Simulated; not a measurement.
# Phonon-limited resistivity of AlCd in the L10 ordering

Question: is the lattice of AlCd in the L10 ordering stable, and if so, what are its coupling constant and resistivity?

Main program and level: unnamed code; DFT PBE, scalar-relativistic, plane waves, PAW, in the first sound run; inputs show where later runs differ.

The structure was built from a prototype and need not be the compound's stable phase.

**1. Starting point**

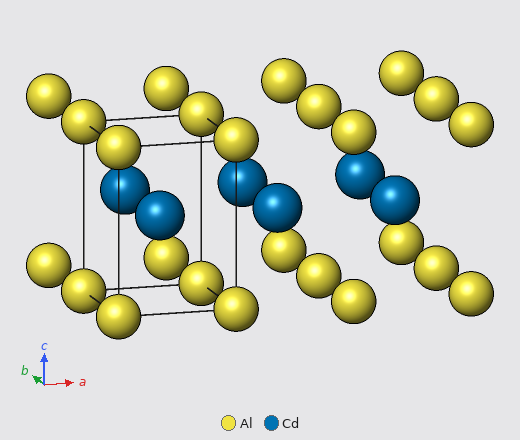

Start, viewed slightly off an axis; aluminium yellow, cadmium blue. 3×2×1 cells are drawn. Some periodic images of atoms are drawn too.

**2. Relaxing cell and atoms**

Lattice constant and positions set the bands and the force constants, so the cell is relaxed first.

The input, input.yaml:

```yaml
crystal:
  lattice:
    - [3.00092, 0.0, 0.0]
    - [0.0, 3.00092, 0.0]
    - [0.0, 0.0, 4.24398]
  atoms:
    - { symbol: Al, position: [0.0, 0.0, 0.0] }
    - { symbol: Cd, position: [0.5, 0.5, 0.5] }
kpoints:
  mp_grid: { grid: [10, 10, 8] }
hamiltonian:
  xc: pbe
scf:
  occupations: { method: gaussian, width: 0.1 }
output:
  forces: true
  stress: true
  eigenvalues: true
relax:
  adjacent_minimum: "off"
  f_tol: 0.005
  max_steps: 80
  cell: { stress_tol: 0.05 }
```

Run with:

```bash
> dft run input.yaml --threads 4 --pin off --max-ram 8192MiB --backend cpu --events-out ev --progress --plain --runs-dir out
```

Numbers of over 12 decimals in the logs are rounded to 6 here.

What it wrote:

```text
Engine: dft, aarch64-unknown-linux-gnu
Pseudopotentials: kind: paw
Pseudopotential: Al, paw, valence charge 3, recommended cutoff 420 eV (normal), Al.paw
Pseudopotential: Cd, paw, valence charge 20, recommended cutoff 420 eV (normal), Cd.paw
Functional definition: PBE
  parameter kappa = 0.804
  parameter beta = 0.066725
  exchange = pbe_x(kappa = kappa, mu = beta*pi^2/3)
  correlation = pbe_c(beta = beta)
Crystal: 2 atoms, lattice volume = 38.219 Å³
Basis set: ecut = 420 eV, 727 PW (Γ), exchange–correlation on 48×48×60 points (8 copies of the dense FFT grid, shifted against one another)
Bands: 16, of which v1, the nominal top of the filled ones, is band 12 counted from 1 (11 counted from 0)
Symmetry: 16 space group operations
Space group: P4/mmm (ITA 123), of the structure as read, at distance tolerance 3.4e-5 Å
k-points: 105 of 800
Non-local potential: Al, projectors of the file, l = 0: 2, l = 1: 2, l = 2: 1
Non-local potential: Cd, projectors of the file, l = 0: 3, l = 1: 2, l = 2: 2, l = 3: 1
PAW form: soft (Blöchl's): semilocal exchange-correlation on the pseudo side does not see the compensation charge
PAW one-centre angular grid: Al, 110 points (default); XC on 64 Gauss nodes
PAW one-centre angular grid: Cd, 590 points (default); XC on 64 Gauss nodes
Initial density: superposition of atomic densities (neutral atoms: chi_scale 0, normalization atom), corrected by the library's trained network
Initial wavefunctions: pseudopotential atomic-orbital guess
Functional: x = pbe(κ = 0.804, μ = 0.219515), c = pbe(β = 0.066725)
SCF iter   1: F=—  HF=-8791.616248 eV  |F-HF|=—  |Δ(HF+E_count)|=         —  Δρ=1.39e-3  dr2=7.84e-4  ethr=1.77e-3  ⟨swp⟩=4.9  Hψ=7544  notcnv=0
preconditioner: auto → none  [metal: Δε(μ)=0.028 eV  Ē_g=12.377 eV  σ=0.100 eV  W_gap=0.16  n_scr=6 (ndim 8)  ℏωp=23.3 eV  f_vac=0.000  D(μ)=0.78/eV (n_scr^D=2)  sad-step TF]
SCF iter   2: F=—  HF=-8791.616600 eV  |F-HF|=—  |Δ(HF+E_count)|=   3.52e-4  Δρ=8.44e-4  dr2=3.29e-4  ethr=3.41e-6  ⟨swp⟩=2.3  Hψ=2984  notcnv=0
SCF iter   3: F=—  HF=-8791.616590 eV  |F-HF|=—  |Δ(HF+E_count)|=   1.04e-5  Δρ=3.77e-4  dr2=4.47e-5  ethr=1.43e-6  ⟨swp⟩=2.0  Hψ=1931  notcnv=0
SCF iter   4: F=—  HF=-8791.616592 eV  |F-HF|=—  |Δ(HF+E_count)|=   2.30e-6  Δρ=8.81e-5  dr2=3.51e-6  ethr=1.94e-7  ⟨swp⟩=2.3  Hψ=2642  notcnv=0
SCF iter   5: F=—  HF=-8791.616591 eV  |F-HF|=—  |Δ(HF+E_count)|=   8.83e-7  Δρ=1.44e-5  dr2=1.04e-7  ethr=1.53e-8  ⟨swp⟩=2.0  Hψ=2390  notcnv=0
SCF iter   6: F=-8791.616591 eV  HF=-8791.616591 eV  |F-HF|=7.31e-10  |Δ(HF+E_count)|=   2.09e-8  Δρ=3.73e-6  dr2=4.12e-9  ethr=4.35e-10  ⟨swp⟩=5.8  Hψ=6234  notcnv=0
SCF 1 converged in 6 iterations: F = -8791.616591 eV  dr2 = 4.12e-9
  greatest PAW one-centre occupation: 1.000 electrons in one spin orbital (limit 2), on the Cd atom at site 1 (counted from 0), in its partial waves of l = 0
relax step   1: F+E_penalty+E_count = -8791.61659105 eV  Δ(F+E_penalty+E_count) = +0.000e0 eV  max|allowed force component| = 3.895e-28 eV/Å  Δτ_max = 0.0000 Å  P = +3.103 GPa  Ω = 38.219 Å³  (6 SCF iters, dr2 threshold 1.00e-7 eV, accepted)
Crystal: 2 atoms, lattice volume = 40.795 Å³
Basis set: ecut = 420 eV, 799 PW (Γ), exchange–correlation on 48×48×60 points (8 copies of the dense FFT grid, shifted against one another)
Initial density: handed on by an earlier stage of this run
Initial wavefunctions: those handed on with the density
iter 1 solved again at ethr=4.87e-5 eV; its pass at ethr=3.10e-3 eV (dr2=1.12e-2 eV) is discarded
SCF iter   1: F=—  HF=-8791.634772 eV  |F-HF|=—  |Δ(HF+E_count)|=         —  Δρ=3.99e-3  dr2=1.17e-2  ethr=4.87e-5  ⟨swp⟩=1.0  Hψ=10384  notcnv=0
preconditioner: auto → none  [metal: Δε(μ)=0.033 eV  Ē_g=12.087 eV  σ=0.100 eV  W_gap=0.19  n_scr=6 (ndim 8)  ℏωp=22.5 eV  f_vac=0.000  D(μ)=1.12/eV (n_scr^D=6)]
SCF iter   2: F=—  HF=-8791.631651 eV  |F-HF|=—  |Δ(HF+E_count)|=   3.12e-3  Δρ=2.34e-3  dr2=2.41e-3  ethr=4.87e-5  ⟨swp⟩=2.0  Hψ=2805  notcnv=0
SCF iter   3: F=—  HF=-8791.630873 eV  |F-HF|=—  |Δ(HF+E_count)|=   7.79e-4  Δρ=5.63e-4  dr2=1.19e-4  ethr=1.05e-5  ⟨swp⟩=2.4  Hψ=3086  notcnv=0
SCF iter   4: F=—  HF=-8791.630835 eV  |F-HF|=—  |Δ(HF+E_count)|=   3.78e-5  Δρ=8.98e-5  dr2=2.53e-6  ethr=5.18e-7  ⟨swp⟩=1.4  Hψ=1974  notcnv=0
SCF iter   5: F=-8791.630834 eV  HF=-8791.630834 eV  |F-HF|=1.50e-8  |Δ(HF+E_count)|=   9.09e-7  Δρ=1.82e-5  dr2=8.81e-8  ethr=8.70e-10  ⟨swp⟩=6.1  Hψ=7966  notcnv=0
SCF 2 converged in 5 iterations: F = -8791.630834 eV  dr2 = 8.81e-8
relax step   2: F+E_penalty+E_count = -8791.63083396 eV  Δ(F+E_penalty+E_count) = -1.424e-2 eV  max|allowed force component| = 6.329e-30 eV/Å  Δτ_max = 0.0000 Å  P = -0.952 GPa  Ω = 40.795 Å³  energy of the carried Pulay correction = -9.213e-4 eV  (5 SCF iters, dr2 threshold 2.00e-7 eV, accepted)
Crystal: 2 atoms, lattice volume = 40.164 Å³
Basis set: ecut = 420 eV, 783 PW (Γ), exchange–correlation on 48×48×60 points (8 copies of the dense FFT grid, shifted against one another)
iter 1 solved again at ethr=2.43e-6 eV; its pass at ethr=3.10e-3 eV (dr2=5.60e-4 eV) is discarded
SCF iter   1: F=—  HF=-8791.633405 eV  |F-HF|=—  |Δ(HF+E_count)|=         —  Δρ=9.22e-4  dr2=5.52e-4  ethr=2.43e-6  ⟨swp⟩=1.6  Hψ=10084  notcnv=0
preconditioner: auto → none  [metal: Δε(μ)=0.042 eV  Ē_g=12.052 eV  σ=0.100 eV  W_gap=0.23  n_scr=6 (ndim 8)  ℏωp=22.7 eV  f_vac=0.000  D(μ)=1.00/eV (n_scr^D=6)]
SCF iter   2: F=—  HF=-8791.633264 eV  |F-HF|=—  |Δ(HF+E_count)|=   1.41e-4  Δρ=5.28e-4  dr2=1.13e-4  ethr=2.40e-6  ⟨swp⟩=2.1  Hψ=2501  notcnv=0
SCF iter   3: F=—  HF=-8791.633244 eV  |F-HF|=—  |Δ(HF+E_count)|=   1.96e-5  Δρ=1.30e-4  dr2=6.13e-6  ethr=4.90e-7  ⟨swp⟩=2.0  Hψ=2439  notcnv=0
SCF iter   4: F=-8791.633241 eV  HF=-8791.633241 eV  |F-HF|=2.24e-8  |Δ(HF+E_count)|=   3.14e-6  Δρ=1.20e-5  dr2=4.09e-8  ethr=8.70e-10  ⟨swp⟩=3.4  Hψ=6507  notcnv=0
SCF 3 converged in 4 iterations: F = -8791.633241 eV  dr2 = 4.09e-8
relax step   3: F+E_penalty+E_count = -8791.63324074 eV  Δ(F+E_penalty+E_count) = -2.407e-3 eV  max|allowed force component| = 7.963e-30 eV/Å  Δτ_max = 0.0000 Å  P = -0.113 GPa  Ω = 40.164 Å³  energy of the carried Pulay correction = -7.007e-4 eV  (4 SCF iters, dr2 threshold 2.00e-7 eV, accepted)
[...]
relax step   4: F+E_penalty+E_count = -8791.63332411 eV  Δ(F+E_penalty+E_count) = -8.337e-5 eV  max|allowed force component| = 1.112e-29 eV/Å  Δτ_max = 0.0000 Å  P = +0.015 GPa  Ω = 40.078 Å³  energy of the carried Pulay correction = -6.701e-4 eV  (4 SCF iters, dr2 threshold 9.53e-8 eV, accepted)
[...]
relax step   5: F+E_penalty+E_count = -8791.63333778 eV  Δ(F+E_penalty+E_count) = -1.367e-5 eV  max|allowed force component| = 3.155e-30 eV/Å  Δτ_max = 0.0000 Å  P = +0.025 GPa  Ω = 40.076 Å³  energy of the carried Pulay correction = -6.692e-4 eV  (6 SCF iters, accepted)
Initial wavefunctions: pseudopotential atomic-orbital guess (no wavefunctions were taken with the density)
iter 1 solved again at ethr=6.29e-9 eV; its pass at ethr=3.10e-3 eV (dr2=1.45e-6 eV) is discarded
SCF iter   1: F=—  HF=-8791.634014 eV  |F-HF|=—  |Δ(HF+E_count)|=         —  Δρ=1.01e-4  dr2=7.06e-7  ethr=6.29e-9  ⟨swp⟩=3.5  Hψ=12219  notcnv=0
preconditioner: auto → none  [metal: Δε(μ)=0.011 eV  Ē_g=12.086 eV  σ=0.100 eV  W_gap=0.06  n_scr=6 (ndim 8)  ℏωp=22.7 eV  f_vac=0.000  D(μ)=1.00/eV (n_scr^D=6)]
SCF iter   2: F=—  HF=-8791.634017 eV  |F-HF|=—  |Δ(HF+E_count)|=   2.96e-6  Δρ=4.45e-5  dr2=2.10e-7  ethr=3.07e-9  ⟨swp⟩=2.0  Hψ=2748  notcnv=0
SCF iter   3: F=—  HF=-8791.634017 eV  |F-HF|=—  |Δ(HF+E_count)|=   1.59e-7  Δρ=1.88e-5  dr2=5.81e-8  ethr=9.11e-10  ⟨swp⟩=2.0  Hψ=2463  notcnv=0
SCF iter   4: F=—  HF=-8791.634017 eV  |F-HF|=—  |Δ(HF+E_count)|=   1.07e-8  Δρ=2.93e-6  dr2=1.19e-9  ethr=2.53e-10  ⟨swp⟩=2.2  Hψ=2619  notcnv=0
SCF iter   5: F=—  HF=-8791.634017 eV  |F-HF|=—  |Δ(HF+E_count)|=   1.29e-9  Δρ=1.05e-6  dr2=1.11e-10  ethr=5.17e-12  ⟨swp⟩=2.1  Hψ=2023  notcnv=0
SCF iter   6: F=-8791.634017 eV  HF=-8791.634017 eV  |F-HF|=0.00e0  |Δ(HF+E_count)|=  2.20e-10  Δρ=7.23e-8  dr2=9.79e-13  ethr=1.00e-12  ⟨swp⟩=5.0  Hψ=5984  notcnv=0
SCF 6 converged in 6 iterations: F = -8791.634017 eV  dr2 = 9.79e-13
relax step   6: F+E_penalty+E_count = -8791.63401676 eV  Δ(F+E_penalty+E_count) = -6.790e-4 eV  max|allowed force component| = 2.465e-32 eV/Å  Δτ_max = 0.0000 Å  P = +0.026 GPa  Ω = 40.076 Å³  stress off target by 4.16e-2 GPa  SCF on the basis re-selected at this cell (its energy is not comparable with the rows above)  (6 SCF iters)
basis re-selected at this cell: Δ(F+E_penalty+E_count) = -6.790e-4 eV, ΔP = +0.002 GPa vs the last step (what re-selecting the basis moved, of the pressure what is left beyond the Pulay correction that the steps carried, after the strain that the cell walked since its last selection, with what the two solves' SCF thresholds leave and, on support functions, any second-order correction that the steps lacked; it is no m [...]
SCF converged after 6 iterations
Free energy (F): -8791.634017 eV
Harris-Foulkes:  -8791.634017 eV  (|F-HF|=0.00e0)
Internal energy: -8791.629003 eV  (E = F + TS)
E sigma→0 (E₀):  -8791.631510 eV
Entropy (-TS):   -0.005013 eV (-2.507 meV/atom)
Fermi energy:    11.085823 eV
--- Per-component energies (eV) ---
  E_band       = -443.638224
  E_kinetic    = 525.720806
  E_local      = -3822.979878  (includes V_loc(G=0)·N_el)
  E_nonlocal   = 42.273879
  E_hartree    = 1801.390833
  E_xc         = -216.308411
  E_vxc        = -250.443940  (∫ρ·V_xc dr)
  E_paw        = -4548.760797  (= ΣΔE_a)
  E_vpaw       = -540.990771  (= ΣTr[D̂ρ^β])
  E_aug_tail   = 0.000011  (compensation charges beyond the density's cutoff)
  E_ewald      = -2572.965448
  E_smearing   = -0.005013  (= −TS)
  E_closure    = 0.000000  (closes the sum)
  Σ components = -8791.634017   (vs F -8791.634017, Δ=0.00e0)
--- Forces (eV/Å), atoms counted from 1 ---
  atom   1  Al    -0.00000000     0.00000000     0.00000000
  atom   2  Cd     0.00000000     0.00000000     0.00000000
  max |Σ_I F_I| component: 4.93e-32 eV/Å
--- Stress (GPa, compression-positive) ---
        0.041556      -0.000000       0.000000
       -0.000000       0.041556       0.000000
        0.000000       0.000000      -0.004469
  P = ⅓ Tr σ = 0.0262 GPa (0.262 kbar)
--- Band table (eV; the first three rows and the last of 105) ---
  k-point 0: bands = [... 8 lower, 2.4149, 2.6208, 9.3115, 11.2144, 16.5462, 16.5462, 17.9826, 20.1647]
  k-point 1: bands = [... 8 lower, 2.4105, 2.6210, 8.0798, 12.6583, 16.6944, 16.6944, 17.9644, 20.2056]
  k-point 2: bands = [... 8 lower, 2.4000, 2.6216, 6.4365, 14.9294, 17.1283, 17.1283, 17.9201, 20.3139]
  k-point 104: bands = [... 8 lower, 2.9743, 10.9023, 11.5201, 11.5201, 11.9130, 11.9130, 12.3661, 13.7122]
--- Relaxed structure (5 steps of the walk, 5 accepted, 1 SCFs on fresh bases) ---
  F+E_penalty+E_count = -8791.63401676 eV   max|allowed force component| = 2.465e-32 eV/Å   (the final SCF, on the basis selected at the relaxed cell)
  cell:  # Å, volume = 40.0765 Å³
    - [3.057553, 0, 0]
    - [0, 3.057553, 0]
    - [0, 0, 4.286884]
  atoms:
    - { symbol: Al, position: [0, 0, 0] }
    - { symbol: Cd, position: [0.5, 0.5, 0.500000] }
```

Run time: 4.5 s. Hardware: 4 threads of Arm Neoverse V2, shared host; peak memory 0.37 GiB.

The steps of the relaxation:

| step | energy less that of the first step (eV) | largest force component (eV/Å) | pressure (GPa) | volume (Å³) |
| --- | --- | --- | --- | --- |
| 1 | 0.0000 | 0.0000 | 3.10 | 38.22 |
| 2 | -0.0142 | 0.0000 | -0.95 | 40.79 |
| 3 | -0.0166 | 0.0000 | -0.11 | 40.16 |
| 4 | -0.0167 | 0.0000 | 0.02 | 40.08 |
| 5 | -0.0167 | 0.0000 | 0.02 | 40.08 |
| 6* | -0.0174 | 0.0000 | 0.03 | 40.08 |

Relaxation steps marked * repeat the geometry before them on a plane-wave basis chosen anew for their cell, so energy and pressure can jump there.

The run keeps the 16 symmetry operations that it works with, so distortions that break them were not tested.

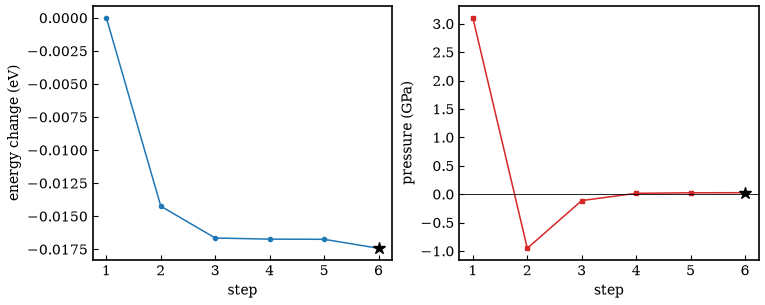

Energy and pressure along the relaxation. Stars mark steps on a basis chosen anew.

| conventional cell, symmetrised | before | after | change |
| --- | --- | --- | --- |
| a (Å) | 3.001 | 3.058 | +1.9 % |
| b (Å) | 3.001 | 3.058 | +1.9 % |
| c (Å) | 4.244 | 4.287 | +1.0 % |
| volume (Å³/atom) | 19.11 | 20.04 | +4.9 % |

Final coordinates:

```
Al Cd
1.0
     3.05755    0.00000    0.00000
     0.00000    3.05755    0.00000
     0.00000    0.00000    4.28688
Al Cd
1 1
Direct
  0.00000 0.00000 0.00000
  0.50000 0.50000 0.50000
```

Numbers from this step:

```
pressure          : 0.02621 GPa
volume per atom   : 20.04 Å³
metallic on mesh  : yes
gap on the k-mesh : 0 eV
```

The largest force is now zero by symmetry and the largest stress component 0.042 GPa.

**3. Relaxing tightly for phonons**

No force is left; the cell is relaxed once more with another smearing and tight thresholds.

input.yaml, the sections that differ from step 2:

```yaml
crystal:
  lattice:
    - [3.0575530096, 0.0, 0.0]
    - [0.0, 3.0575530096, 0.0]
    - [0.0, 0.0, 4.286884107]
  atoms:
    - { symbol: Al, position: [0.0, 0.0, 0.0] }
    - { symbol: Cd, position: [0.5, 0.5, 0.5] }
scf:
  occupations: { method: methfessel_paxton, width: 0.2 }
relax:
  adjacent_minimum: "off"
  f_tol: 0.001
  max_steps: 60
  cell: { stress_tol: 0.01 }
# kpoints, hamiltonian, output: as in step 2
```

What it wrote:

```text
[the first part of the log is left out]
  E_hartree    = 1799.905591
  E_xc         = -216.291489
  E_vxc        = -250.419602  (∫ρ·V_xc dr)
  E_paw        = -4548.765498  (= ΣΔE_a)
  E_vpaw       = -541.002452  (= ΣTr[D̂ρ^β])
  E_aug_tail   = 0.000011  (compensation charges beyond the density's cutoff)
  E_ewald      = -2574.008142
  E_smearing   = -0.001217  (= −TS)
  E_closure    = 0.000000  (closes the sum)
  Σ components = -8791.631942   (vs F -8791.631942, Δ=0.00e0)
[...]
--- Stress (GPa, compression-positive) ---
       -0.000511       0.000000       0.000000
        0.000000      -0.000511       0.000000
        0.000000       0.000000      -0.002582
  P = ⅓ Tr σ = -0.0012 GPa (-0.012 kbar)
--- Band table (eV; the first three rows and the last of 105) ---
[...]
--- Relaxed structure (4 steps of the walk, 4 accepted, 1 SCFs on fresh bases) ---
[...]
cell:  # Å, volume = 40.1422 Å³
    - [3.064958, 0, 0.0]
    - [0, 3.064958, 0.0]
    - [0.0, 0.0, 4.273190]
  atoms:
    - { symbol: Al, position: [0, 0, 0.0] }
    - { symbol: Cd, position: [0.5, 0.5, 0.5] }
```

Wall time 4.2 s (4 threads); peak memory 0.38 GiB.

The steps of the relaxation:

| step | energy less that of the first step (eV) | largest force component (eV/Å) | pressure (GPa) | volume (Å³) |
| --- | --- | --- | --- | --- |
| 1 | 0.0000 | 0.0000 | 0.05 | 40.08 |
| 2 | 0.0000 | 0.0000 | 0.00 | 40.12 |
| 3 | 0.0000 | 0.0000 | -0.02 | 40.15 |
| 4 | 0.0000 | 0.0000 | 0.00 | 40.14 |
| 5 | -0.0001 | 0.0000 | 0.00 | 40.14 |

The log counts 1 steps on a newly chosen plane-wave basis, not all of them marked here; energy and pressure can jump at such steps.

| conventional cell, symmetrised | before | after | change |
| --- | --- | --- | --- |
| a (Å) | 3.058 | 3.065 | +0.2 % |
| b (Å) | 3.058 | 3.065 | +0.2 % |
| c (Å) | 4.287 | 4.273 | -0.3 % |
| volume (Å³/atom) | 20.04 | 20.07 | +0.2 % |

Final coordinates:

```xyz
2
Lattice="3.0650 0.0000 0.0000 0.0000 3.0650 0.0000 0.0000 0.0000 4.2732" Properties=species:S:1:pos:R:3 pbc="T T T"
Al    0.0000    0.0000    0.0000
Cd    1.5325    1.5325    2.1366
```

Numbers from this step:

```
pressure        : -0.001201 GPa
volume per atom : 20.07 Å³
```

The largest force is now zero by symmetry and the largest stress component 0.0026 GPa, small enough for phonons.

(Part 1 of 5 ends here.)

[Logs are printed without paths, hosts, clocks, repeated set-up lines and the standing remarks that a program may print on its own settings, such as how far it seeks lower states.]

[Hosts, paths, dates, database ids (printed as entryN), source tags and the programs' standing remarks are cut or masked in the printed files.]
